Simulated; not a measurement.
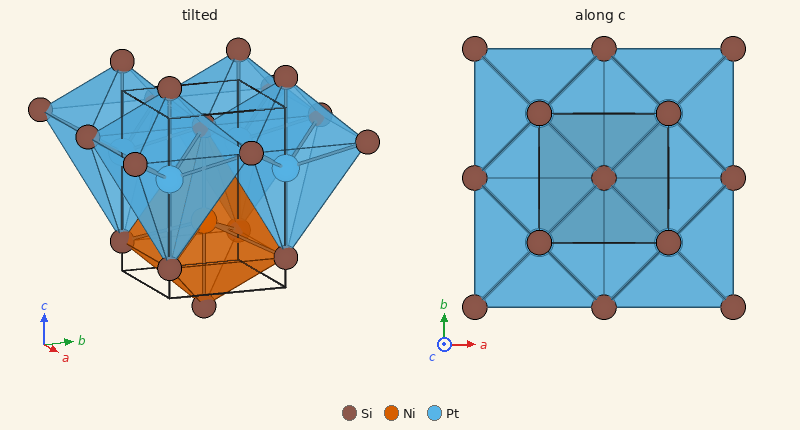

Polyhedral drawing of the structure, looking slightly off an axis and along the c axis. The wireframe shows the conventional unit cell. A few atoms beyond the faces are included.

Si$_{2}$NiPt, space group P4mm (No. 99), a = 3.308 Å, b = 3.308 Å, c = 4.885 Å, α = 90.00°, β = 90.00°, γ = 90.00°. It goes back to a structure type filled with these elements by a generator (whether the compound takes this form wasn't checked). Earlier steps of the study may have refined or changed the cell and positions. It went into a calculation with the program.

This one geometry was computed with an electronic-structure code (DFT, plane waves, PAW) at three levels of theory: PBE with spin-orbit coupling, r2SCAN and PBE.

**Which level gives the highest pressure at this volume, and what does that say about its equilibrium volume?**

Highest: PBE with spin-orbit coupling (-0.3 GPa) and PBE (0.0 GPa), which points to the largest equilibrium volume. Lowest, with the smallest volume: r2SCAN (-4.7 GPa). Levels within 0.5 GPa of each other can't be told apart.

**How does the band gap change with the level of theory?**

All levels give a metal.

**Collect the results in a table.**

| level | cutoff (eV) | k-mesh of the run's cell | gap (eV) | pressure (GPa) |
| --- | --- | --- | --- | --- |
| PBE with spin-orbit coupling | 420 | 14×14×10 | metal | -0.3 |
| r2SCAN | 500 | 14×14×10 | metal | -4.7 |
| PBE | 420 | 14×14×10 | metal | 0.0 |

Gaps are taken on the k-mesh, the band path or extra points of each run.

Wall time of the runs with 4 atoms in the input: PBE single point, 34 s; r2SCAN single point, 61 s; PBE single point with spin-orbit coupling, 76 s. They ran on 4 threads of Intel Xeon Platinum 8259CL (Skylake/Cascade Lake). Launch command: `dft run input.yaml --threads 4 --pin off --max-ram 8192MiB --backend cpu --events-out ev --progress --plain --runs-dir out`. Each time covers all that its run computed. The hosts were shared, and the program was a development build.
